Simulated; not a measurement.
## Single-point calculation, with input and output: K8Ta8O24C (charge −1) (part 2 of 2)

The same run, continued: K8Ta8O24C (defect cell, 41 atoms in the cell, total charge −1); DFT, HSE06, PAW, plane waves; cutoff 420 eV, 1×1×1 k-mesh, Fermi–Dirac smearing of 0.01 eV.

## What the program printed, continued
```
SCF iter   1: F=—  HF=-105663.978662 eV  |F-HF|=—  |Δ(HF+E_count)|=         —  Δρ=7.11e-7 (↑7.11e-7 ↓4.61e-7)  dr2=7.97e-9  dr2_m=3.66e-10  M=1.000 μB ∫|m|=1.235 μB  β_m=0.30  ethr=4.48e-11  ⟨swp⟩=11.0  Hψ=1085  notcnv=0
preconditioner: auto → none  [insulator: Δε(μ)=0.586 eV  Ē_g=15.570 eV  σ=0.010 eV  W_gap=1.00  n_scr=146 (ndim 8)  ℏωp=25.7 eV  f_vac=0.018  D(μ)=0.00/eV (n_scr^D=0)]
SCF iter   2: F=—  HF=-105663.978662 eV  |F-HF|=—  |Δ(HF+E_count)|=   3.57e-9  Δρ=8.45e-7 (↑8.45e-7 ↓2.87e-7)  dr2=5.79e-9  dr2_m=8.61e-10  M=1.000 μB ∫|m|=1.235 μB  β_m=0.65  ethr=5.21e-12 (applied; sched 1.42e-12)  ⟨swp⟩=4.0  Hψ=751  notcnv=0  defer=6
SCF iter   3: F=—  HF=-105663.978662 eV  |F-HF|=—  |Δ(HF+E_count)|=   3.39e-9  Δρ=4.55e-7 (↑4.55e-7 ↓2.99e-7)  dr2=4.18e-9  dr2_m=2.76e-10  M=1.000 μB ∫|m|=1.235 μB  β_m=0.65  ethr=5.47e-12 (applied; sched 1.11e-12)  ⟨swp⟩=5.5  Hψ=780  notcnv=0  defer=4
SCF iter   4: F=—  HF=-105663.978662 eV  |F-HF|=—  |Δ(HF+E_count)|=  9.60e-10  Δρ=7.87e-7 (↑7.87e-7 ↓1.20e-7)  dr2=1.24e-8  dr2_m=7.84e-10  M=1.000 μB ∫|m|=1.235 μB  β_m=0.60  ethr=5.24e-12 (applied; sched 1.11e-12)  ⟨swp⟩=4.5  Hψ=750  notcnv=0  defer=4  recentre
SCF iter   5: F=—  HF=-105663.978662 eV  |F-HF|=—  |Δ(HF+E_count)|=   5.30e-9  Δρ=4.60e-7 (↑4.60e-7 ↓2.47e-7)  dr2=3.73e-9  dr2_m=2.44e-10  M=1.000 μB ∫|m|=1.235 μB  β_m=0.59  ethr=6.40e-12 (applied; sched 1.11e-12)  ⟨swp⟩=5.0  Hψ=919  notcnv=0  defer=2
SCF iter   6: F=—  HF=-105663.978662 eV  |F-HF|=—  |Δ(HF+E_count)|=  6.40e-10  Δρ=3.02e-7 (↑3.02e-7 ↓1.50e-7)  dr2=1.44e-9  dr2_m=1.28e-10  M=1.000 μB ∫|m|=1.235 μB  β_m=0.66  ethr=5.09e-12 (applied; sched 1.00e-12)  ⟨swp⟩=2.0  Hψ=733  notcnv=0
SCF iter   7: F=-105663.978662 eV  HF=-105663.978662 eV  |F-HF|=2.18e-10  |Δ(HF+E_count)|=  8.00e-10  Δρ=1.22e-7 (↑1.19e-7 ↓1.22e-7)  dr2=2.81e-10  dr2_m=1.28e-11  M=1.000 μB ∫|m|=1.235 μB  ethr=5.11e-12 (applied; sched 1.00e-12)  ⟨swp⟩=3.0  Hψ=737  notcnv=0
SCF 4 converged in 7 iterations: F = -105663.978662 eV  dr2 = 2.81e-10
  Residual-converged pass: ⟨swp⟩=3.0  Hψ=982  notcnv=0  max |occ|·‖R‖ = 2.4e-7 eV (tolerance 2.7e-7 eV)  dr2=3.19e-10  dr2_m=1.37e-11  dr2_onsite=1.25e-11  max |Δocc| = 7.4e-23
hybrid outer 3: dexx = +1.291e-7 eV, tail = 1.92e-9 eV, Δε = 3.61e-4 eV (about 9.93e-5 eV left of the loop's levels), ΔF = 2.25e-4 eV/Å (tail 1.24e-4)
WARN: the filled states extend beyond the cell (their overlap across the Brillouin zone is 0.113, against 0 in a metal and nearly 1 for localised states). With one k-point a hybrid's gap, moments and forces can then be wrong. Use a denser k-mesh, or a larger cell for a defect
NSCF: frozen V_eff on 1 k-points
this state was not tested for a lower state beside it, because the functional holds exact exchange (a hybrid, or Hartree-Fock), whose exchange loop this test does not read (fock_operator); the stability check (scf.self_checks: high) cannot read this state: a pseudopotential is PAW: the check reads norm-conserving sets alone
hybrid SCF converged: 3 outer / 31 inner (+17 warm-up), last move |dexx| = 1.29e-7 eV, tail = 1.92e-9 eV
Magnetization: 1.0000 μB (163.0000 up, 162.0000 down)
Absolute magnetization: 1.2361 μB (∫|ρ↑−ρ↓|, with the PAW one-centre terms)
Spin contamination: 0.0054 ħ² per cell (⟨S²⟩ above its minimum at these occupations)
Per-site moments (μB) at R_I (Å): [(0.0018954162613875221, 1.0789935759573586), (0.0014613347895746536, 1.0766970131778493), (0.0006506343286786557, 1.0747976148953207), (0.0008945351052127294, 1.0743584220967461), (0.000638552607703549, 1.0550709927143092), (0.0007424377889173665, 1.0560660024021393), (0.0006382022911089409, 1.0159195950559565), (0.0016109123272105672, 1.0341792749589467), (-0.00
Free energy (F): -105663.978662 eV
Harris-Foulkes:  -105663.978662 eV  (|F-HF|=2.18e-10)
Internal energy: -105663.978662 eV  (E = F + TS)
E sigma→0 (E₀):  -105663.978662 eV
Fermi energy:    12.357366 eV
--- Per-component energies (eV) ---
  E_band       = -2552.564972
  E_kinetic    = 9327.935796
  E_local      = -17916.787467  (includes V_loc(G=0)·N_el)
  E_nonlocal   = 1391.577745
  E_hartree    = 6304.909554
  E_xc         = -3736.304641
  E_vxc        = -4212.588158  (∫ρ·V_xc dr)
  E_exx        = -962.917596  (= α·E_x^exact, valence–valence)
  E_paw        = -77311.460883  (= ΣΔE_a)
  E_vpaw       = -1826.746129  (= ΣTr[D̂ρ^β])
  E_aug_tail   = 0.059472  (compensation charges beyond the density's cutoff)
  E_ewald      = -22732.380681
  E_core_change = -28.609961  (= ΣΔE_core)
  E_smearing   = -0.000000  (= −TS)
  E_closure    = 0.000000  (closes the sum)
  E_deformation_potential = -19.010789  (in the stress; not in F)
  Σ components = -105663.978662   (vs F -105663.978662, Δ=0.00e0)
--- Forces (eV/Å), atoms counted from 1 ---
  atom   1  K      0.00631941    -0.03054751     0.05388909
  atom   2  K      0.00499110    -0.02899604    -0.03785995
  atom   3  K      0.02909599     0.02494239     0.04701447
  atom   4  K      0.01900680     0.01212766    -0.04240189
  atom   5  K      0.00256132    -0.01882412     0.05475490
  atom   6  K     -0.01927055    -0.01661134    -0.05745108
  atom   7  K     -0.00484102     0.03139896     0.06950508
  atom   8  K     -0.01201292     0.01531579    -0.08217840
  atom   9  Ta     0.62421168     0.58156634     0.01997072
  atom  10  Ta    -0.04274286    -0.09462967    -0.05849112
  atom  11  Ta     0.15566034    -0.05158956     0.02053576
  atom  12  Ta    -0.00298029     0.10643743     0.00341390
  atom  13  Ta     0.05196638     0.01874522     0.00000514
  atom  14  Ta     0.08728906     0.02503820     0.00018885
  atom  15  Ta    -0.11839097    -0.15703360     0.01988401
  atom  16  Ta     0.02589453    -0.00647633     0.01347826
  atom  17  O     -0.05430731    -0.00759508    -0.56711319
  atom  18  O     -0.07892933    -0.01076654     0.60153194
  atom  19  O     -0.02086055    -0.00244358    -0.01781252
  atom  20  O     -0.01106925    -0.00976420     0.02675294
  atom  21  O     -0.00163416    -0.00156091    -0.05602370
  atom  22  O      0.00010230     0.00197937     0.05131480
  atom  23  O     -0.00537421    -0.00482541     0.04661489
  atom  24  O     -0.01462119     0.00682015    -0.05801719
  atom  25  O     -0.29242331     0.00106114    -0.00273720
  atom  26  O     -0.14210482    -0.00272221     0.01822027
  atom  27  O      0.17572152    -0.01522250    -0.01706429
  atom  28  O      0.14147011    -0.00658022     0.00012504
  atom  29  O     -0.02805690    -0.10606884     0.02970337
  atom  30  O      0.05344722     0.01070698     0.00791520
  atom  31  O      0.01404561     0.05535530    -0.01439588
  atom  32  O     -0.15898190    -0.00196819    -0.00395072
  atom  33  O     -0.21595950    -0.08065362    -0.00234965
  atom  34  O      0.00114563    -0.07109203     0.00975145
  atom  35  O      0.02199113     0.14018957     0.01190984
  atom  36  O      0.00305583    -0.03667274    -0.00790023
  atom  37  O      0.02077882     0.29261115    -0.00226506
  atom  38  O     -0.00763328     0.23921738    -0.01185084
  atom  39  O     -0.00149240    -0.03053802    -0.00451638
  atom  40  O      0.01402944    -0.26321916    -0.00364190
  atom  41  C     -0.21895092    -0.50699637    -0.05836880
  max |Σ_I F_I| component: 1.47e-4 eV/Å
--- Charged-cell corrections in eV (Makov–Payne, q = -1.000 e, ε = 200.000) ---
  F (periodic)     = -105663.978662  (uncorrected; the corrections below are reported, never added to it)
  E_corr1          = +0.012814  (monopole, q²α_M/2εL)
  F Makov-Payne    = -105663.965848  (F + E_corr1; no measured alignment; for a localised charge, not one spread in a band: unchecked)
--- Band table (eV) ---
  k-point 0 ↑: bands = ["-62.4394", "-62.3413", "-62.3202", "-62.1944", "-62.1673", "-62.0372", "-62.0289", "-61.1007", "-27.8983", "-27.8178", "-27.6535", "-27.6217", "-27.5844", "-27.5778", "-27.5644", "-27.5278", "-27.5092", "-27.4749", "-27.4550", "-27.4103", "-27.3976", "-27.3528", "-27.3393", "-27.3275", "-27.3179", "-27.3070", "-27.3027", "-27.2782", "-27.2403", "-27.0066", "-26.5089", "-26.3081", "-21.4360", "-21.4182", "-21.4117", "-21.3859", "-21.3592", "-21.3249", "-21.3101", "-21.2902",
      "-15.0009", "-13.2066", "-11.4428", "-10.9466", "-10.8431", "-10.7458", "-10.7039", "-10.5874", "-10.4620", "-10.3719", "-10.3089", "-10.1853", "-10.1657", "-10.1247", "-9.7505", "-9.6727", "-9.6646", "-9.6407", "-9.6005", "-9.5671", "-9.5251", "-9.4958", "-9.4615", "-9.3557", "-3.9201", "-3.8330", "-3.8096", "-3.7653", "-3.7242", "-3.7103", "-3.6792", "-3.6640", "-3.6425", "-3.6363", "-3.6325", "-3.6077", "-3.5989", "-3.5931", "-3.5754", "-3.5580",
      "-3.5263", "-3.5201", "-3.5051", "-3.4987", "-3.4712", "-3.4508", "-3.4426", "-3.4296", "-2.2842", "-0.0409", "1.5136", "2.1695", "2.5467", "2.6638", "2.7119", "2.7167", "2.7524", "2.8027", "2.8165", "2.8814", "2.9205", "2.9809", "3.1663", "3.2760", "3.3263", "3.6664", "3.7536", "3.8657", "3.9718", "4.0818", "4.3426", "4.3623", "4.4579", "4.5065", "4.6701", "4.7351", "4.7461", "4.8196", "4.8643", "4.9005",
      "4.9615", "4.9840", "5.0116", "5.0511", "5.1044", "5.1916", "5.2407", "5.3165", "5.3817", "5.6223", "5.6545", "5.6911", "5.7496", "5.9323", "6.1132", "6.2036", "6.2750", "6.3443", "6.4174", "6.5082", "6.5568", "6.6337", "6.6690", "6.7354", "6.7657", "6.7864", "6.8426", "6.8876", "6.9051", "6.9145", "6.9587", "6.9782", "7.0598", "7.0803", "7.2952", "7.4250", "7.6372", "7.6578", "7.7430", "7.8149",
      "7.9794", "11.0823", "12.0644", "12.6507", "12.6836", "12.7979", "13.4145", "13.5512", "13.7382", "14.0796", "14.2028", "14.2879", "14.3569", "14.4709", "14.5528", "14.5718", "14.6674", "14.7533", "15.0037", "15.2736", "15.4159", "15.4964", "15.7067", "15.7587", "15.9220", "16.0878", "16.3065", "16.7488", "17.4759", "17.6299", "17.6986", "17.7960", "17.8874", "17.9234", "18.1539", "18.2717", "18.3187", "18.4066", "18.5004", "18.5928",
      "18.7188", "18.9084", "18.9794", "19.0171"]
  k-point 0 ↓: bands = ["-62.3997", "-62.2798", "-62.2516", "-62.1547", "-62.1113", "-61.9206", "-61.8743", "-61.1038", "-27.8776", "-27.7822", "-27.5769", "-27.5560", "-27.5274", "-27.4644", "-27.4389", "-27.4337", "-27.4148", "-27.3848", "-27.3649", "-27.3463", "-27.3120", "-27.2955", "-27.2511", "-27.2355", "-27.2176", "-27.1023", "-27.0520", "-27.0299", "-27.0065", "-26.9166", "-26.5160", "-26.3139", "-21.4349", "-21.4174", "-21.4101", "-21.3840", "-21.3577", "-21.3236", "-21.3093", "-21.2892",
      "-15.0028", "-13.2100", "-11.4440", "-10.9479", "-10.8437", "-10.7477", "-10.7061", "-10.5900", "-10.4639", "-10.3759", "-10.3148", "-10.1934", "-10.1715", "-10.1283", "-9.7582", "-9.6824", "-9.6704", "-9.6457", "-9.6070", "-9.5739", "-9.5330", "-9.5054", "-9.4722", "-9.3586", "-3.9171", "-3.8306", "-3.8065", "-3.7590", "-3.7221", "-3.7074", "-3.6767", "-3.6620", "-3.6412", "-3.6341", "-3.6309", "-3.6059", "-3.5967", "-3.5912", "-3.5731", "-3.5560",
      "-3.5245", "-3.5178", "-3.5038", "-3.4973", "-3.4698", "-3.4497", "-3.4416", "-3.4286", "-2.2825", "-0.0392", "1.5142", "2.1731", "2.5513", "2.6907", "2.7315", "2.7355", "2.7738", "2.8226", "2.8408", "2.9178", "2.9399", "3.0080", "3.1673", "3.2859", "3.3370", "3.7025", "3.8147", "3.9099", "4.0023", "4.1034", "4.3497", "4.3729", "4.4675", "4.5144", "4.7303", "4.7711", "4.7880", "4.8527", "4.8902", "4.9305",
      "4.9813", "5.0012", "5.0420", "5.0826", "5.1165", "5.2027", "5.2614", "5.3239", "5.4016", "5.6363", "5.6609", "5.7017", "5.7543", "5.9337", "6.1145", "6.2078", "6.2928", "6.3437", "6.4185", "6.5079", "6.5526", "6.6305", "6.6657", "6.7472", "6.7702", "6.7987", "6.8414", "6.8812", "6.8993", "6.9120", "6.9500", "6.9721", "7.0443", "7.0683", "7.2811", "7.4180", "7.6248", "7.6462", "7.7256", "7.7961",
      "7.9760", "11.0888", "12.7952", "12.8252", "12.9131", "13.0172", "13.4755", "13.6095", "13.7863", "14.1279", "14.3963", "14.6033", "14.6392", "14.6827", "14.6980", "14.7784", "14.8361", "14.8905", "15.0614", "15.3508", "15.4978", "15.7751", "15.8478", "15.9422", "16.0160", "16.1357", "16.3223", "16.7593", "17.5031", "17.6826", "17.7502", "17.8440", "17.9320", "17.9744", "18.1833", "18.2993", "18.3707", "18.4339", "18.5623", "18.6168",
      "18.7499", "18.9251", "19.0021", "19.0347"]
--- Löwdin populations: 41 sites ---
  site symbol       q [e]    m [muB]
     0      K      8.2000     0.0011
     1      K      8.1996     0.0016
     2      K      8.1989     0.0008
     3      K      8.1982     0.0010
     4      K      8.2020     0.0009
     5      K      8.2014     0.0012
     6      K      8.1984     0.0011
     7      K      8.1932     0.0017
     8     Ta     11.5944    -0.0053
     9     Ta     11.2654     0.0261
    10     Ta     11.2956     0.1371
    11     Ta     11.2835     0.1667
    12     Ta     11.2616     0.0788
    13     Ta     11.2667     0.1229
    14     Ta     11.2845     0.2356
    15     Ta     11.3239     0.3051
    16      O      6.8388    -0.0009
    17      O      6.8282    -0.0014
    18      O      6.8284    -0.0047
    19      O      6.8360    -0.0051
    20      O      6.8259    -0.0047
    21      O      6.8338    -0.0018
    22      O      6.8369    -0.0095
    23      O      6.8369    -0.0095
    24      O      6.7300    -0.0007
    25      O      6.8212    -0.0028
    26      O      6.8456    -0.0054
    27      O      6.8291    -0.0089
    28      O      6.5159    -0.0020
    29      O      6.8493    -0.0026
    30      O      6.7948    -0.0067
    31      O      6.8583    -0.0081
    32      O      6.7323    -0.0013
    33      O      6.8059    -0.0039
    34      O      6.5117    -0.0029
    35      O      6.8650    -0.0032
    36      O      6.8410    -0.0051
    37      O      6.8513    -0.0085
    38      O      6.8132    -0.0059
    39      O      6.8358    -0.0066
    40      C      3.9282     0.0030
  spilling = 0.005352 (of n_electrons = 325.000000)
```

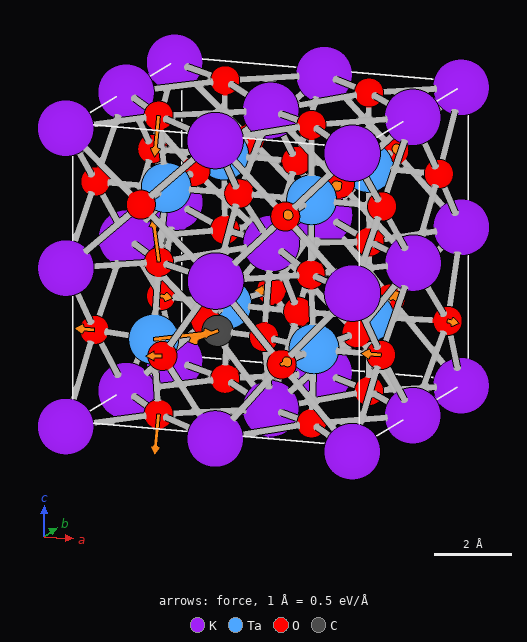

*Forces on the atoms as orange arrows (ball-and-stick view of the cell of the calculation, seen slightly off an axis); the smallest are left out.*

The largest act on Ta9 (0.85 eV/Å); O18 (0.61 eV/Å); O17 (0.57 eV/Å); C41 (0.56 eV/Å), among others. Atoms are counted from 1 in the order of the input and aren't labelled in the picture. 

Run time: the HSE06 single point behind this (41 atoms in its input) needed 30 s (wall time) on one NVIDIA H100 GPU, with 4 threads of AMD EPYC 7R13. The command was `dft run in.yaml --threads 4 --pin off --max-ram 42750MiB --runs-dir r --events-out ev --progress --plain --backend cuda --devices 0, --max-vram 37GiB`. The host was shared, and the program was a development build.
